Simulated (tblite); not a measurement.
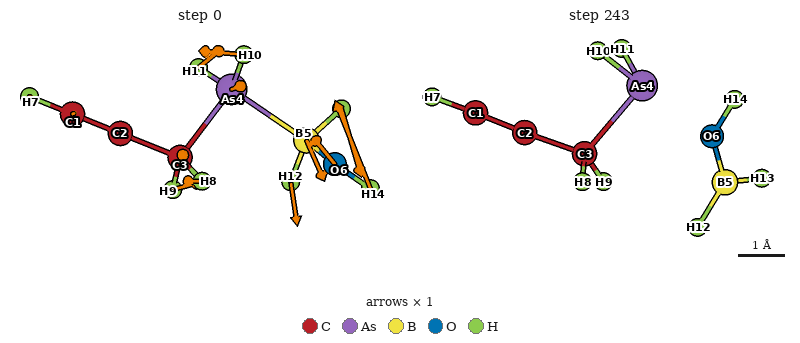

The structure of C$_{3}$H$_{8}$AsBO before (left) and after (right) a relaxation, at one scale. The orange arrows give the displacements, at their true length.

A ball-and-stick model, seen at a tilt.

These are results of GFN2-xTB geometry optimisation, gas phase (tblite), not measurements. 

Describe what moved and what it gained.

Over 243 geometry steps the energy falls by 43.9 kcal/mol. The atom that moves furthest after the best rigid fit is H14 (2.37 Å). Largest moves by element: H 2.37 Å, As 1.61 Å, O 1.47 Å, B 1.31 Å, C 0.78 Å. Among the contacts that change: As4–B5 2.048 → 4.036 Å, B5–O6 1.464 → 1.328 Å, As4–O6 2.895 → 2.827 Å, As4–H10 1.577 → 1.511 Å. Bonds break: As4–B5 (2.05 → 4.04 Å). Among the angles between lasting bonds that change: H10–As4–H11 130.0° → 88.8°, O6–B5–H13 110.2° → 122.1°, H12–B5–H13 109.7° → 121.5°.

The GFN2-xTB geometry optimisation behind this (14 atoms in its input) took 2.2 s of wall time on one thread of Arm Neoverse N1, with a peak memory of 0.18 GiB. The host was shared with other jobs, which can slow a run.
